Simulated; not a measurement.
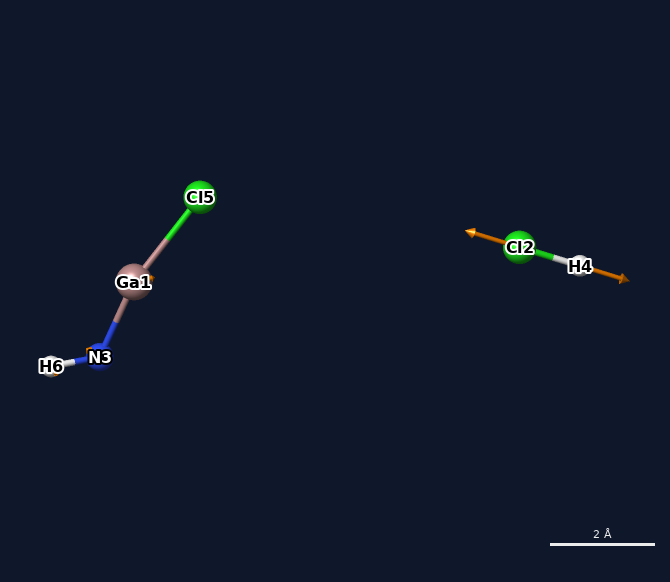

Arrows show the forces on the atoms, 3 Å of arrow for 1 eV/Å; forces under a tenth of the largest aren't drawn. Level of theory: PBE0-D4/def2-SVP.

Q: Along which bond is the force strongest?

A: Cl2–H4, now 1.277 Å: the forces push its atoms apart, so a first step downhill lengthens it.

List the force components in the frame of the picture (x right, y up, z towards the viewer), in eV/Å.

| atom | Fx | Fy | Fz |
| --- | --- | --- | --- |
| Ga1 | 0.04 | 0.01 | −0.01 |
| Cl2 | −0.27 | 0.08 | 0.09 |
| N3 | −0.04 | 0.02 | 0.03 |
| H4 | 0.26 | −0.08 | −0.09 |
| Cl5 | −0.01 | −0.01 | 0.00 |
| H6 | 0.01 | −0.02 | −0.02 |

The PBE0-D4/def2-SVP run behind this (6 atoms in its input) took 21 s of wall time on 4 threads of Arm Neoverse V2. The host was shared, so the time is rough. The program was a development build.
